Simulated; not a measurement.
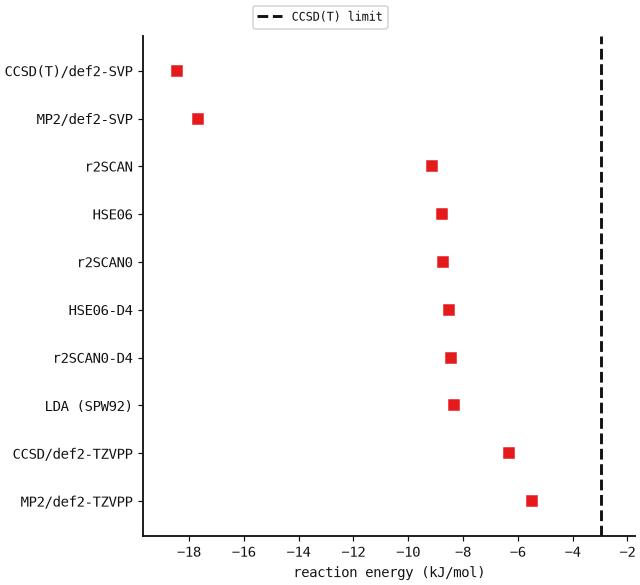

Electronic reaction energy of C₃H₅F₃O (COC(F)C(F)F) + SiH₄O (O[SiH3]) → CH₄F₂OSi (FC(F)O[SiH3]) + C₂H₅FO (COCF) (SMILES in brackets) at several levels (functionals in def2-TZVPP unless a basis is named), isolated molecules at PBE0-D4 triple-zeta geometries, minima by their frequencies, no zero-point or thermal terms. The line is frozen-core CCSD(T) at the basis limit (MP2 extrapolated from triple and quadruple zeta, plus CCSD(T) less MP2 in a smaller set). No dispersion term is added to r2SCAN, HSE06 and r2SCAN0. The distance of CCSD(T)/def2-SVP, MP2/def2-SVP, CCSD/def2-TZVPP and MP2/def2-TZVPP to the limit includes basis error.

Question: Which level comes closest to the line (CCSD(T) limit), and which misses most?

Answer: Closest MP2/def2-TZVPP (−5.5 kJ/mol), against −3.0 kJ/mol; farthest CCSD(T)/def2-SVP (−18.4 kJ/mol).

Question: What range do the values span, the line included?

Answer: From −18.4 kJ/mol (CCSD(T)/def2-SVP) to −3.0 kJ/mol (CCSD(T) limit).

Note: one conformer of each flexible molecule.
